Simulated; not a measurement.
# Molecular dynamics of CH₄AlCl (part 1 of 5)

CH₄AlCl, computed with RKS B3LYP/def2-SVP.

It belongs to a series of runs on one base structure; here: dynamics from the highest image of the converged band.

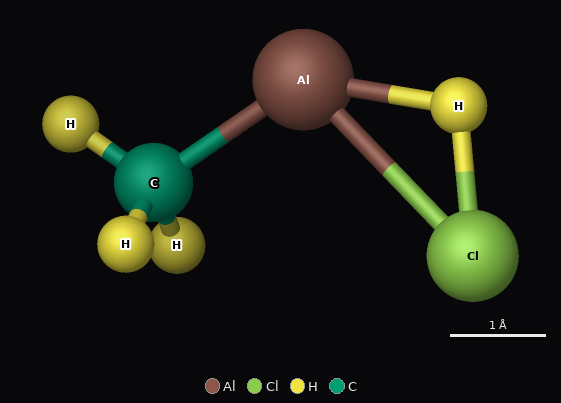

Figure 1. The input geometry (ball-and-stick view, seen at a tilt). Sticks mark near contacts. Bond lengths as drawn: Al–C 1.97 Å, Al–Cl 2.65 Å, Al–H 1.75 Å, Cl–H 1.59 Å and C–H 1.10 Å.

Input:
```yaml
crystal:
  periodic: [false, false, false]
  atoms:
    - { symbol: Al, position_ang: [0.413718, 0.016538, -0.871222] }
    - { symbol: Cl, position_ang: [0.863517, -0.023177, 1.737205] }
    - { symbol: H, position_ang: [1.65246, 0.004053, 0.358045] }
    - { symbol: C, position_ang: [-1.557925, 0.003423, -0.954418] }
    - { symbol: H, position_ang: [-1.951418, -0.905091, -0.464364] }
    - { symbol: H, position_ang: [-1.966786, 0.872533, -0.408909] }
    - { symbol: H, position_ang: [-1.942267, 0.031721, -1.987835] }
basis:
  gaussian: { orbitals: def2-SVP }
hamiltonian:
  xc: b3lyp
md:
  timestep: 0.5
  n_steps: 200
  ensemble: nve
  temperature: 100.0
  initial_velocities: maxwell_boltzmann
  seed: 10112
```

Hardware: 1 thread of Arm Neoverse V2, 24 GiB of memory available, shared host.

Run as:
```bash
dft run input.yaml --threads 1 --pin off --max-ram 2048MiB --backend cpu --events-out ev --progress --plain --runs-dir out
```

Log:
```
Engine: dft, aarch64-unknown-linux-gnu
Functional definition: B3LYP
  parameter a0 = 0.2
  parameter ax = 0.72
  parameter ac = 0.81
  exchange = (1 - a0 - ax)*slater_x + ax*b88_x + a0*exact_x
  correlation = (1 - ac)*vwn_rpa_c + ac*lyp_c
725 factors; integrals over basis functions are off by at most 4.6e-4 eV
mean field evaluation 1: about -20208.6117 eV, gradient 4.9e1 eV
mean field evaluation 2: about -20201.6914 eV, gradient 6.5e1 eV
mean field evaluation 4: about -20214.8268 eV, gradient 5.5e0 eV
mean field evaluation 8: about -20214.9583 eV, gradient 3.5e-2 eV
mean field -20214.95833110 eV, -742.8860164769 hartree, gradient 6.9e-5 eV, S^2 0.000000; 0 other end points of the search recorded, 0 dependent functions left out
the calculation of the forces begins
reference -20214.95855237 eV, -742.8860246087 hartree; 20, 20 occupied and 50, 50 virtual orbitals, 725 factors
md step     0: t =     0.00 fs  T =   100.0 K  F+E_penalty+E_count = -20214.95833110 eV  E_kin = 0.064630 eV  conserved = -20214.89370110 eV  (24 SCF iters)
these checks for a lower state are left out or cut short: starts, cluster_reference, orbital_swaps, neighbouring_geometries, increment
725 factors; integrals over basis functions are off by at most 4.6e-4 eV
mean field evaluation 16: about -20214.9503 eV, gradient 2.6e-1 eV
mean field -20214.95770905 eV, -742.8859936172 hartree, gradient 1.3e-5 eV, S^2 0.000000; 0 other end points of the search recorded, 0 dependent functions left out
the calculation of the forces begins
reference -20214.95793027 eV, -742.8860017467 hartree; 20, 20 occupied and 50, 50 virtual orbitals, 725 factors
md step     1: t =     0.50 fs  T =    99.0 K  F+E_penalty+E_count = -20214.95770905 eV  E_kin = 0.064015 eV  conserved = -20214.89369395 eV  (25 SCF iters)
[... from here on the SCF iterations and repeated set-up lines of each step are left out, up to the last step ...]
md step     2: t =     1.00 fs  T =    96.4 K  F+E_penalty+E_count = -20214.95595284 eV  E_kin = 0.062281 eV  conserved = -20214.89367206 eV  (24 SCF iters)
md step     3: t =     1.50 fs  T =    92.5 K  F+E_penalty+E_count = -20214.95340875 eV  E_kin = 0.059767 eV  conserved = -20214.89364189 eV  (25 SCF iters)
md step     4: t =     2.00 fs  T =    88.1 K  F+E_penalty+E_count = -20214.95055115 eV  E_kin = 0.056938 eV  conserved = -20214.89361307 eV  (24 SCF iters)
md step     5: t =     2.50 fs  T =    83.9 K  F+E_penalty+E_count = -20214.94783252 eV  E_kin = 0.054238 eV  conserved = -20214.89359485 eV  (23 SCF iters)
md step     6: t =     3.00 fs  T =    80.4 K  F+E_penalty+E_count = -20214.94553989 eV  E_kin = 0.051947 eV  conserved = -20214.89359254 eV  (24 SCF iters)
md step     7: t =     3.50 fs  T =    77.5 K  F+E_penalty+E_count = -20214.94371311 eV  E_kin = 0.050108 eV  conserved = -20214.89360529 eV  (22 SCF iters)
md step     8: t =     4.00 fs  T =    75.1 K  F+E_penalty+E_count = -20214.94215716 eV  E_kin = 0.048531 eV  conserved = -20214.89362666 eV  (23 SCF iters)
md step     9: t =     4.50 fs  T =    72.6 K  F+E_penalty+E_count = -20214.94054148 eV  E_kin = 0.046894 eV  conserved = -20214.89364737 eV  (23 SCF iters)
md step    10: t =     5.00 fs  T =    69.4 K  F+E_penalty+E_count = -20214.93854342 eV  E_kin = 0.044884 eV  conserved = -20214.89365902 eV  (23 SCF iters)
md step    11: t =     5.50 fs  T =    65.5 K  F+E_penalty+E_count = -20214.93597962 eV  E_kin = 0.042323 eV  conserved = -20214.89365695 eV  (23 SCF iters)
md step    12: t =     6.00 fs  T =    60.7 K  F+E_penalty+E_count = -20214.93287979 eV  E_kin = 0.039238 eV  conserved = -20214.89364150 eV  (23 SCF iters)
md step    13: t =     6.50 fs  T =    55.5 K  F+E_penalty+E_count = -20214.92948401 eV  E_kin = 0.035867 eV  conserved = -20214.89361716 eV  (23 SCF iters)
md step    14: t =     7.00 fs  T =    50.4 K  F+E_penalty+E_count = -20214.92617333 eV  E_kin = 0.032582 eV  conserved = -20214.89359086 eV  (24 SCF iters)
md step    15: t =     7.50 fs  T =    46.1 K  F+E_penalty+E_count = -20214.92336123 eV  E_kin = 0.029791 eV  conserved = -20214.89356979 eV  (24 SCF iters)
md step    16: t =     8.00 fs  T =    43.0 K  F+E_penalty+E_count = -20214.92137991 eV  E_kin = 0.027820 eV  conserved = -20214.89355949 eV  (21 SCF iters)
md step    17: t =     8.50 fs  T =    41.5 K  F+E_penalty+E_count = -20214.92039235 eV  E_kin = 0.026830 eV  conserved = -20214.89356260 eV  (24 SCF iters)
md step    18: t =     9.00 fs  T =    41.4 K  F+E_penalty+E_count = -20214.92035071 eV  E_kin = 0.026773 eV  conserved = -20214.89357809 eV  (24 SCF iters)
md step    19: t =     9.50 fs  T =    42.4 K  F+E_penalty+E_count = -20214.92101155 eV  E_kin = 0.027410 eV  conserved = -20214.89360166 eV  (24 SCF iters)
md step    20: t =    10.00 fs  T =    43.9 K  F+E_penalty+E_count = -20214.92200494 eV  E_kin = 0.028378 eV  conserved = -20214.89362650 eV  (26 SCF iters)
md step    21: t =    10.50 fs  T =    45.3 K  F+E_penalty+E_count = -20214.92294266 eV  E_kin = 0.029298 eV  conserved = -20214.89364493 eV  (23 SCF iters)
md step    22: t =    11.00 fs  T =    46.2 K  F+E_penalty+E_count = -20214.92353885 eV  E_kin = 0.029888 eV  conserved = -20214.89365058 eV  (23 SCF iters)
md step    23: t =    11.50 fs  T =    46.5 K  F+E_penalty+E_count = -20214.92370910 eV  E_kin = 0.030068 eV  conserved = -20214.89364060 eV  (23 SCF iters)
md step    24: t =    12.00 fs  T =    46.4 K  F+E_penalty+E_count = -20214.92361337 eV  E_kin = 0.029996 eV  conserved = -20214.89361708 eV  (23 SCF iters)
md step    25: t =    12.50 fs  T =    46.5 K  F+E_penalty+E_count = -20214.92362199 eV  E_kin = 0.030035 eV  conserved = -20214.89358683 eV  (24 SCF iters)
md step    26: t =    13.00 fs  T =    47.4 K  F+E_penalty+E_count = -20214.92420852 eV  E_kin = 0.030649 eV  conserved = -20214.89355927 eV  (24 SCF iters)
md step    27: t =    13.50 fs  T =    49.9 K  F+E_penalty+E_count = -20214.92580344 eV  E_kin = 0.032261 eV  conserved = -20214.89354283 eV  (23 SCF iters)
md step    28: t =    14.00 fs  T =    54.3 K  F+E_penalty+E_count = -20214.92866392 eV  E_kin = 0.035122 eV  conserved = -20214.89354160 eV  (25 SCF iters)
md step    29: t =    14.50 fs  T =    60.7 K  F+E_penalty+E_count = -20214.93281173 eV  E_kin = 0.039258 eV  conserved = -20214.89355333 eV  (25 SCF iters)
md step    30: t =    15.00 fs  T =    68.8 K  F+E_penalty+E_count = -20214.93806605 eV  E_kin = 0.044495 eV  conserved = -20214.89357083 eV  (25 SCF iters)
md step    31: t =    15.50 fs  T =    78.2 K  F+E_penalty+E_count = -20214.94415512 eV  E_kin = 0.050571 eV  conserved = -20214.89358453 eV  (25 SCF iters)
md step    32: t =    16.00 fs  T =    88.6 K  F+E_penalty+E_count = -20214.95086225 eV  E_kin = 0.057275 eV  conserved = -20214.89358696 eV  (24 SCF iters)
md step    33: t =    16.50 fs  T =    99.9 K  F+E_penalty+E_count = -20214.95814786 eV  E_kin = 0.064574 eV  conserved = -20214.89357415 eV  (25 SCF iters)
md step    34: t =    17.00 fs  T =   112.4 K  F+E_penalty+E_count = -20214.96621132 eV  E_kin = 0.072664 eV  conserved = -20214.89354708 eV  (25 SCF iters)
md step    35: t =    17.50 fs  T =   126.8 K  F+E_penalty+E_count = -20214.97547709 eV  E_kin = 0.081967 eV  conserved = -20214.89351056 eV  (25 SCF iters)
md step    36: t =    18.00 fs  T =   144.0 K  F+E_penalty+E_count = -20214.98652072 eV  E_kin = 0.093049 eV  conserved = -20214.89347154 eV  (25 SCF iters)
md step    37: t =    18.50 fs  T =   164.8 K  F+E_penalty+E_count = -20214.99996206 eV  E_kin = 0.106526 eV  conserved = -20214.89343640 eV  (26 SCF iters)
md step    38: t =    19.00 fs  T =   190.2 K  F+E_penalty+E_count = -20215.01636162 eV  E_kin = 0.122952 eV  conserved = -20214.89341003 eV  (26 SCF iters)
md step    39: t =    19.50 fs  T =   220.9 K  F+E_penalty+E_count = -20215.03614479 eV  E_kin = 0.142751 eV  conserved = -20214.89339427 eV  (29 SCF iters)
md step    40: t =    20.00 fs  T =   257.1 K  F+E_penalty+E_count = -20215.05957431 eV  E_kin = 0.166187 eV  conserved = -20214.89338740 eV  (29 SCF iters)
md step    41: t =    20.50 fs  T =   299.2 K  F+E_penalty+E_count = -20215.08677795 eV  E_kin = 0.193393 eV  conserved = -20214.89338467 eV  (26 SCF iters)
md step    42: t =    21.00 fs  T =   347.3 K  F+E_penalty+E_count = -20215.11782574 eV  E_kin = 0.224447 eV  conserved = -20214.89337923 eV  (28 SCF iters)
md step    43: t =    21.50 fs  T =   401.5 K  F+E_penalty+E_count = -20215.15283936 eV  E_kin = 0.259475 eV  conserved = -20214.89336409 eV  (29 SCF iters)
md step    44: t =    22.00 fs  T =   462.3 K  F+E_penalty+E_count = -20215.19210420 eV  E_kin = 0.298770 eV  conserved = -20214.89333422 eV  (29 SCF iters)
md step    45: t =    22.50 fs  T =   530.5 K  F+E_penalty+E_count = -20215.23614878 eV  E_kin = 0.342860 eV  conserved = -20214.89328884 eV  (30 SCF iters)
md step    46: t =    23.00 fs  T =   607.3 K  F+E_penalty+E_count = -20215.28575701 eV  E_kin = 0.392524 eV  conserved = -20214.89323278 eV  (29 SCF iters)
md step    47: t =    23.50 fs  T =   694.3 K  F+E_penalty+E_count = -20215.34189484 eV  E_kin = 0.448719 eV  conserved = -20214.89317600 eV  (30 SCF iters)
md step    48: t =    24.00 fs  T =   792.9 K  F+E_penalty+E_count = -20215.40555894 eV  E_kin = 0.512428 eV  conserved = -20214.89313134 eV  (29 SCF iters)
md step    49: t =    24.50 fs  T =   904.3 K  F+E_penalty+E_count = -20215.47758458 eV  E_kin = 0.584474 eV  conserved = -20214.89311107 eV  (28 SCF iters)
md step    50: t =    25.00 fs  T =  1029.5 K  F+E_penalty+E_count = -20215.55846618 eV  E_kin = 0.665342 eV  conserved = -20214.89312387 eV  (29 SCF iters)
md step    51: t =    25.50 fs  T =  1168.3 K  F+E_penalty+E_count = -20215.64823790 eV  E_kin = 0.755065 eV  conserved = -20214.89317286 eV  (29 SCF iters)
md step    52: t =    26.00 fs  T =  1320.1 K  F+E_penalty+E_count = -20215.74643676 eV  E_kin = 0.853179 eV  conserved = -20214.89325760 eV  (29 SCF iters)
md step    53: t =    26.50 fs  T =  1483.4 K  F+E_penalty+E_count = -20215.85212885 eV  E_kin = 0.958753 eV  conserved = -20214.89337548 eV  (28 SCF iters)
md step    54: t =    27.00 fs  T =  1656.3 K  F+E_penalty+E_count = -20215.96396833 eV  E_kin = 1.070445 eV  conserved = -20214.89352292 eV  (27 SCF iters)
md step    55: t =    27.50 fs  T =  1835.9 K  F+E_penalty+E_count = -20216.08026359 eV  E_kin = 1.186567 eV  conserved = -20214.89369646 eV  (27 SCF iters)
md step    56: t =    28.00 fs  T =  2019.4 K  F+E_penalty+E_count = -20216.19903357 eV  E_kin = 1.305142 eV  conserved = -20214.89389184 eV  (27 SCF iters)
md step    57: t =    28.50 fs  T =  2203.2 K  F+E_penalty+E_count = -20216.31806291 eV  E_kin = 1.423955 eV  conserved = -20214.89410768 eV  (27 SCF iters)
md step    58: t =    29.00 fs  T =  2383.7 K  F+E_penalty+E_count = -20216.43494175 eV  E_kin = 1.540610 eV  conserved = -20214.89433195 eV  (28 SCF iters)
md step    59: t =    29.50 fs  T =  2557.0 K  F+E_penalty+E_count = -20216.54715188 eV  E_kin = 1.652594 eV  conserved = -20214.89455814 eV  (28 SCF iters)
md step    60: t =    30.00 fs  T =  2719.2 K  F+E_penalty+E_count = -20216.65216313 eV  E_kin = 1.757390 eV  conserved = -20214.89477349 eV  (25 SCF iters)
md step    61: t =    30.50 fs  T =  2866.5 K  F+E_penalty+E_count = -20216.74758432 eV  E_kin = 1.852623 eV  conserved = -20214.89496175 eV  (28 SCF iters)
md step    62: t =    31.00 fs  T =  2995.9 K  F+E_penalty+E_count = -20216.83134306 eV  E_kin = 1.936229 eV  conserved = -20214.89511429 eV  (28 SCF iters)
md step    63: t =    31.50 fs  T =  3104.8 K  F+E_penalty+E_count = -20216.90184093 eV  E_kin = 2.006623 eV  conserved = -20214.89521802 eV  (28 SCF iters)
md step    64: t =    32.00 fs  T =  3191.8 K  F+E_penalty+E_count = -20216.95810087 eV  E_kin = 2.062833 eV  conserved = -20214.89526819 eV  (28 SCF iters)
md step    65: t =    32.50 fs  T =  3256.3 K  F+E_penalty+E_count = -20216.99983661 eV  E_kin = 2.104572 eV  conserved = -20214.89526501 eV  (28 SCF iters)
md step    66: t =    33.00 fs  T =  3299.2 K  F+E_penalty+E_count = -20217.02746050 eV  E_kin = 2.132247 eV  conserved = -20214.89521360 eV  (28 SCF iters)
md step    67: t =    33.50 fs  T =  3321.8 K  F+E_penalty+E_count = -20217.04202079 eV  E_kin = 2.146897 eV  conserved = -20214.89512373 eV  (28 SCF iters)
md step    68: t =    34.00 fs  T =  3326.7 K  F+E_penalty+E_count = -20217.04506694 eV  E_kin = 2.150058 eV  conserved = -20214.89500881 eV  (28 SCF iters)
md step    69: t =    34.50 fs  T =  3316.7 K  F+E_penalty+E_count = -20217.03845889 eV  E_kin = 2.143574 eV  conserved = -20214.89488440 eV  (28 SCF iters)
md step    70: t =    35.00 fs  T =  3294.7 K  F+E_penalty+E_count = -20217.02414655 eV  E_kin = 2.129382 eV  conserved = -20214.89476469 eV  (28 SCF iters)
md step    71: t =    35.50 fs  T =  3263.7 K  F+E_penalty+E_count = -20217.00396305 eV  E_kin = 2.109303 eV  conserved = -20214.89465998 eV  (28 SCF iters)
md step    72: t =    36.00 fs  T =  3225.9 K  F+E_penalty+E_count = -20216.97947754 eV  E_kin = 2.084903 eV  conserved = -20214.89457489 eV  (28 SCF iters)
md step    73: t =    36.50 fs  T =  3183.4 K  F+E_penalty+E_count = -20216.95193581 eV  E_kin = 2.057428 eV  conserved = -20214.89450765 eV  (28 SCF iters)
md step    74: t =    37.00 fs  T =  3137.6 K  F+E_penalty+E_count = -20216.92229082 eV  E_kin = 2.027837 eV  conserved = -20214.89445351 eV  (28 SCF iters)
md step    75: t =    37.50 fs  T =  3089.7 K  F+E_penalty+E_count = -20216.89128889 eV  E_kin = 1.996883 eV  conserved = -20214.89440584 eV  (28 SCF iters)
md step    76: t =    38.00 fs  T =  3040.7 K  F+E_penalty+E_count = -20216.85957453 eV  E_kin = 1.965215 eV  conserved = -20214.89435990 eV  (28 SCF iters)
md step    77: t =    38.50 fs  T =  2991.6 K  F+E_penalty+E_count = -20216.82776833 eV  E_kin = 1.933454 eV  conserved = -20214.89431427 eV  (28 SCF iters)
md step    78: t =    39.00 fs  T =  2943.3 K  F+E_penalty+E_count = -20216.79649527 eV  E_kin = 1.902225 eV  conserved = -20214.89427055 eV  (26 SCF iters)
md step    79: t =    39.50 fs  T =  2896.7 K  F+E_penalty+E_count = -20216.76636224 eV  E_kin = 1.872129 eV  conserved = -20214.89423299 eV  (28 SCF iters)
md step    80: t =    40.00 fs  T =  2852.7 K  F+E_penalty+E_count = -20216.73789561 eV  E_kin = 1.843689 eV  conserved = -20214.89420659 eV  (28 SCF iters)
md step    81: t =    40.50 fs  T =  2811.8 K  F+E_penalty+E_count = -20216.71146424 eV  E_kin = 1.817268 eV  conserved = -20214.89419590 eV  (28 SCF iters)
md step    82: t =    41.00 fs  T =  2774.3 K  F+E_penalty+E_count = -20216.68720858 eV  E_kin = 1.793005 eV  conserved = -20214.89420362 eV  (28 SCF iters)
md step    83: t =    41.50 fs  T =  2739.8 K  F+E_penalty+E_count = -20216.66499516 eV  E_kin = 1.770765 eV  conserved = -20214.89423059 eV  (28 SCF iters)
md step    84: t =    42.00 fs  T =  2707.9 K  F+E_penalty+E_count = -20216.64440545 eV  E_kin = 1.750130 eV  conserved = -20214.89427508 eV  (28 SCF iters)
md step    85: t =    42.50 fs  T =  2677.4 K  F+E_penalty+E_count = -20216.62476366 eV  E_kin = 1.730430 eV  conserved = -20214.89433342 eV  (28 SCF iters)
md step    86: t =    43.00 fs  T =  2647.1 K  F+E_penalty+E_count = -20216.60519751 eV  E_kin = 1.710797 eV  conserved = -20214.89440035 eV  (28 SCF iters)
md step    87: t =    43.50 fs  T =  2615.3 K  F+E_penalty+E_count = -20216.58471883 eV  E_kin = 1.690248 eV  conserved = -20214.89447108 eV  (28 SCF iters)
md step    88: t =    44.00 fs  T =  2580.5 K  F+E_penalty+E_count = -20216.56230023 eV  E_kin = 1.667758 eV  conserved = -20214.89454221 eV  (28 SCF iters)
md step    89: t =    44.50 fs  T =  2541.1 K  F+E_penalty+E_count = -20216.53692643 eV  E_kin = 1.642313 eV  conserved = -20214.89461347 eV  (28 SCF iters)
md step    90: t =    45.00 fs  T =  2495.6 K  F+E_penalty+E_count = -20216.50759924 eV  E_kin = 1.612911 eV  conserved = -20214.89468786 eV  (28 SCF iters)
md step    91: t =    45.50 fs  T =  2442.4 K  F+E_penalty+E_count = -20216.47329519 eV  E_kin = 1.578525 eV  conserved = -20214.89476993 eV  (28 SCF iters)
md step    92: t =    46.00 fs  T =  2379.8 K  F+E_penalty+E_count = -20216.43289864 eV  E_kin = 1.538034 eV  conserved = -20214.89486471 eV  (28 SCF iters)
md step    93: t =    46.50 fs  T =  2305.7 K  F+E_penalty+E_count = -20216.38513936 eV  E_kin = 1.490166 eV  conserved = -20214.89497378 eV  (28 SCF iters)
md step    94: t =    47.00 fs  T =  2218.0 K  F+E_penalty+E_count = -20216.32859045 eV  E_kin = 1.433499 eV  conserved = -20214.89509137 eV  (29 SCF iters)
md step    95: t =    47.50 fs  T =  2114.5 K  F+E_penalty+E_count = -20216.26179111 eV  E_kin = 1.366591 eV  conserved = -20214.89520049 eV  (28 SCF iters)
md step    96: t =    48.00 fs  T =  1993.3 K  F+E_penalty+E_count = -20216.18355205 eV  E_kin = 1.288283 eV  conserved = -20214.89526930 eV  (28 SCF iters)
md step    97: t =    48.50 fs  T =  1854.0 K  F+E_penalty+E_count = -20216.09348844 eV  E_kin = 1.198240 eV  conserved = -20214.89524795 eV  (26 SCF iters)
md step    98: t =    49.00 fs  T =  1698.5 K  F+E_penalty+E_count = -20215.99279383 eV  E_kin = 1.097718 eV  conserved = -20214.89507622 eV  (28 SCF iters)
md step    99: t =    49.50 fs  T =  1532.5 K  F+E_penalty+E_count = -20215.88513750 eV  E_kin = 0.990438 eV  conserved = -20214.89469984 eV  (28 SCF iters)
md step   100: t =    50.00 fs  T =  1366.7 K  F+E_penalty+E_count = -20215.77739892 eV  E_kin = 0.883294 eV  conserved = -20214.89410485 eV  (28 SCF iters)
md step   101: t =    50.50 fs  T =  1216.8 K  F+E_penalty+E_count = -20215.67976592 eV  E_kin = 0.786418 eV  conserved = -20214.89334754 eV  (28 SCF iters)
md step   102: t =    51.00 fs  T =  1101.9 K  F+E_penalty+E_count = -20215.60472295 eV  E_kin = 0.712149 eV  conserved = -20214.89257434 eV  (28 SCF iters)
md step   103: t =    51.50 fs  T =  1040.9 K  F+E_penalty+E_count = -20215.56470729 eV  E_kin = 0.672711 eV  conserved = -20214.89199678 eV  (28 SCF iters)
md step   104: t =    52.00 fs  T =  1047.6 K  F+E_penalty+E_count = -20215.56886218 eV  E_kin = 0.677045 eV  conserved = -20214.89181725 eV  (27 SCF iters)
md step   105: t =    52.50 fs  T =  1126.2 K  F+E_penalty+E_count = -20215.62002463 eV  E_kin = 0.727891 eV  conserved = -20214.89213379 eV  (28 SCF iters)
md step   106: t =    53.00 fs  T =  1269.4 K  F+E_penalty+E_count = -20215.71331966 eV  E_kin = 0.820432 eV  conserved = -20214.89288786 eV  (28 SCF iters)
md step   107: t =    53.50 fs  T =  1459.4 K  F+E_penalty+E_count = -20215.83710087 eV  E_kin = 0.943212 eV  conserved = -20214.89388898 eV  (25 SCF iters)
md step   108: t =    54.00 fs  T =  1672.5 K  F+E_penalty+E_count = -20215.97584105 eV  E_kin = 1.080940 eV  conserved = -20214.89490139 eV  (24 SCF iters)
md step   109: t =    54.50 fs  T =  1884.5 K  F+E_penalty+E_count = -20216.11370870 eV  E_kin = 1.217978 eV  conserved = -20214.89573055 eV  (25 SCF iters)
md step   110: t =    55.00 fs  T =  2075.3 K  F+E_penalty+E_count = -20216.23753420 eV  E_kin = 1.341263 eV  conserved = -20214.89627143 eV  (25 SCF iters)
md step   111: t =    55.50 fs  T =  2231.1 K  F+E_penalty+E_count = -20216.33845124 eV  E_kin = 1.441944 eV  conserved = -20214.89650692 eV  (25 SCF iters)
md step   112: t =    56.00 fs  T =  2345.2 K  F+E_penalty+E_count = -20216.41220114 eV  E_kin = 1.515717 eV  conserved = -20214.89648366 eV  (25 SCF iters)
md step   113: t =    56.50 fs  T =  2417.1 K  F+E_penalty+E_count = -20216.45847920 eV  E_kin = 1.562202 eV  conserved = -20214.89627766 eV  (25 SCF iters)
md step   114: t =    57.00 fs  T =  2450.7 K  F+E_penalty+E_count = -20216.47982226 eV  E_kin = 1.583855 eV  conserved = -20214.89596692 eV  (25 SCF iters)
```

The B3LYP/def2-SVP dynamics run behind this (7 atoms in its input) took 6.4 min on one thread of Arm Neoverse V2. The machine was shared with other jobs. The program was a development build.
